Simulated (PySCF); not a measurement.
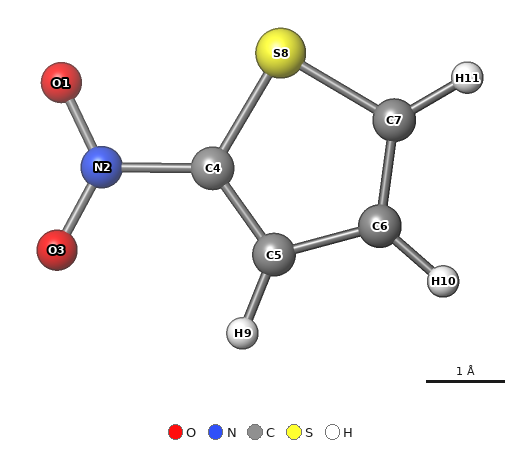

Fig. 1: The structure (ball-and-stick view, seen on its broad side; atoms are numbered from 1 in the order of the input). Bond lengths as drawn: C–C 1.37 to 1.42 Å, C–H 1.09 Å, C–N 1.44 Å, C–S 1.71 to 1.72 Å and N–O 1.21 Å.

**Two runs on C₄H₃NO₂S**

System: C₄H₃NO₂S.
Method of run 1: GIAO PBE0/pcSseg-1 NMR shielding, non-relativistic, IEF-PCM cyclohexane (PySCF 2.14.0).

The geometry comes from this level: PBE0-D3(BJ)/def2-SVP. Text and figures count atoms from 1; the logs count them from 0 in places.

**The input, run 1**
```
{"job": {"kind": "nmr", "xc": "PBE0", "basis": "pcSseg-1", "solvent": "cyclohexane", "pop": false}, "charge": 0, "multiplicity": 1}
O      2.430500     1.472700    -0.798050
N      2.008951     0.348766    -0.613439
O      2.636455    -0.678257    -0.746519
C      0.637608     0.233759    -0.202979
C     -0.035664    -0.927925     0.078101
C     -1.375120    -0.658876     0.449459
C     -1.662094     0.686563     0.431699
S     -0.322376     1.649391    -0.025158
H      0.435922    -1.907731     0.013260
H     -2.102885    -1.424631     0.718947
H     -2.611415     1.165703     0.670347
```

The first line tells a small driver script what to run in PySCF; the rest is the geometry in Å.

Launched with:
```bash
OMP_NUM_THREADS=1 python <driver script> task.json out
```

Hardware: 1 CPU thread, shared host.

**Output (run 1)**
```
coarse grid: 11064 points
cycle   1  E = -756.6152576407  dE =  1.974e+00  |g| = 1.152e+00  |ddm| = 3.615e+00
cycle   2  E = -756.0703493634  dE =  5.449e-01  |g| = 2.158e+00  |ddm| = 1.971e+00
cycle   3  E = -756.8503107393  dE = -7.800e-01  |g| = 1.378e-01  |ddm| = 1.361e+00
cycle   4  E = -756.8501233913  dE =  1.873e-04  |g| = 1.394e-01  |ddm| = 2.210e-01
cycle   5  E = -756.8545447106  dE = -4.421e-03  |g| = 3.597e-02  |ddm| = 1.217e-01
cycle   6  E = -756.8547646228  dE = -2.199e-04  |g| = 1.279e-02  |ddm| = 3.198e-02
cycle   7  E = -756.8547953580  dE = -3.074e-05  |g| = 3.203e-03  |ddm| = 1.067e-02
cycle   8  E = -756.8547977248  dE = -2.367e-06  |g| = 9.860e-04  |ddm| = 3.223e-03
final grid: 106104 points
cycle   9  E = -756.9244628789  dE = -2.437e-06  |g| = 1.473e-02  |ddm| = 3.223e-02
cycle  10  E = -756.9243793062  dE =  8.357e-05  |g| = 2.527e-02  |ddm| = 3.022e-02
cycle  11  E = -756.9245057710  dE = -1.265e-04  |g| = 1.123e-03  |ddm| = 1.949e-02
cycle  12  E = -756.9245059776  dE = -2.066e-07  |g| = 4.662e-04  |ddm| = 1.077e-03
cycle  13  E = -756.9245060252  dE = -4.766e-08  |g| = 1.636e-04  |ddm| = 4.705e-04
cycle  14  E = -756.9245060293  dE = -4.027e-09  |g| = 7.575e-05  |ddm| = 1.458e-04
cycle  15  E = -756.9245060304  dE = -1.128e-09  |g| = 2.487e-05  |ddm| = 7.142e-05
cycle  16  E = -756.9245060305  dE = -1.232e-10  |g| = 6.307e-06  |ddm| = 2.234e-05
converged SCF energy = -756.9245060305

GIAO shielding tensors (ppm)
atom      isotropic    diamagn.    paramagn.     s11        s22        s33       span
  0 O     -275.992     396.965    -672.957   -575.894   -395.839    143.756    719.649
  1 N     -120.943     310.224    -431.167   -263.084   -154.745     55.000    318.084
  2 O     -265.223     397.140    -662.363   -581.546   -399.311    185.189    766.735
  3 C       22.447     259.139    -236.692    -26.128     31.198     62.270     88.397
  4 C       49.711     252.060    -202.349    -23.452     15.746    156.840    180.293
  5 C       52.283     252.557    -200.274    -27.178     34.643    149.384    176.562
  6 C       41.714     260.855    -219.141    -53.375     36.892    141.627    195.002
  7 S      276.017    1055.184    -779.167    137.432    257.558    433.061    295.629
  8 H       23.171      29.669      -6.498     20.407     23.510     25.597      5.191
  9 H       24.025      29.364      -5.339     20.865     24.184     27.026      6.162
 10 H       23.726      29.288      -5.562     20.852     24.064     26.262      5.410
```

For run 2 the input was changed thus:
```diff
-"solvent": "cyclohexane"
+"solvent": "water"
```

Predict how the results change.

The total energy of run 2 is 3.9 kcal/mol lower: the change of the electrostatic solvation energy at this fixed geometry, without cavity or dispersion terms. The HOMO goes from −7.83 to −7.70 eV. The dipole moment goes from 5.39 to 6.31 D. Of all shieldings, the largest change is that of O1, by +21.1 ppm. The SCF takes 15 iterations against 16.

**Output (run 2)**
```
coarse grid: 11064 points
cycle   1  E = -756.6280892250  dE =  1.961e+00  |g| = 1.138e+00  |ddm| = 3.613e+00
cycle   2  E = -756.1303226643  dE =  4.978e-01  |g| = 2.084e+00  |ddm| = 1.814e+00
cycle   3  E = -756.8580768790  dE = -7.278e-01  |g| = 1.137e-01  |ddm| = 1.224e+00
cycle   4  E = -756.8581248962  dE = -4.802e-05  |g| = 1.095e-01  |ddm| = 1.707e-01
cycle   5  E = -756.8609700668  dE = -2.845e-03  |g| = 2.253e-02  |ddm| = 9.380e-02
cycle   6  E = -756.8610476081  dE = -7.754e-05  |g| = 1.069e-02  |ddm| = 2.088e-02
cycle   7  E = -756.8610681052  dE = -2.050e-05  |g| = 2.383e-03  |ddm| = 8.140e-03
cycle   8  E = -756.8610693117  dE = -1.207e-06  |g| = 7.463e-04  |ddm| = 2.308e-03
final grid: 106104 points
cycle   9  E = -756.9307134652  dE = -4.107e-06  |g| = 1.439e-02  |ddm| = 3.240e-02
cycle  10  E = -756.9306426171  dE =  7.085e-05  |g| = 2.402e-02  |ddm| = 2.783e-02
cycle  11  E = -756.9307543741  dE = -1.118e-04  |g| = 1.185e-03  |ddm| = 1.712e-02
cycle  12  E = -756.9307546487  dE = -2.746e-07  |g| = 3.475e-04  |ddm| = 1.117e-03
cycle  13  E = -756.9307546759  dE = -2.713e-08  |g| = 1.297e-04  |ddm| = 3.698e-04
cycle  14  E = -756.9307546788  dE = -2.917e-09  |g| = 6.015e-05  |ddm| = 1.135e-04
cycle  15  E = -756.9307546794  dE = -6.494e-10  |g| = 1.929e-05  |ddm| = 5.072e-05
converged SCF energy = -756.9307546794

GIAO shielding tensors (ppm)
atom      isotropic    diamagn.    paramagn.     s11        s22        s33       span
  0 O     -254.936     397.691    -652.627   -539.594   -373.396    148.181    687.775
  1 N     -122.782     310.242    -433.024   -257.485   -167.233     56.372    313.857
  2 O     -247.455     397.915    -645.369   -550.542   -379.358    187.537    738.079
  3 C       22.965     259.768    -236.802    -23.661     30.056     62.501     86.161
  4 C       47.638     251.888    -204.250    -25.529     11.685    156.758    182.288
  5 C       50.989     252.206    -201.217    -27.840     31.356    149.450    177.290
  6 C       38.391     260.341    -221.950    -56.269     30.469    140.974    197.244
  7 S      277.717    1055.204    -777.487    137.777    266.350    429.024    291.247
  8 H       22.995      29.517      -6.522     20.224     23.266     25.496      5.272
  9 H       23.787      29.109      -5.321     20.571     24.031     26.760      6.189
 10 H       23.359      28.870      -5.511     20.411     23.672     25.994      5.583
```

**The two runs side by side**

```csv
quantity,run 1,run 2
outcome,converged,converged
total energy (hartree),−756.924506,−756.930755
HOMO (eV),−7.83,−7.70
LUMO (eV),−2.68,−2.71
dipole moment (D),5.39,6.31
shielding of O1 (ppm),−276.0,−254.9
shielding of N2 (ppm),−120.9,−122.8
shielding of O3 (ppm),−265.2,−247.5
shielding of C5 (ppm),49.7,47.6
shielding of C6 (ppm),52.3,51.0
shielding of C7 (ppm),41.7,38.4
shielding of S8 (ppm),276.0,277.7
SCF iterations,16,15
basis functions,158,158
wall time (shared host),17 s,16 s
```

Hardware for the timed runs behind this: one thread of Arm Neoverse V1. The machines were shared with other jobs.
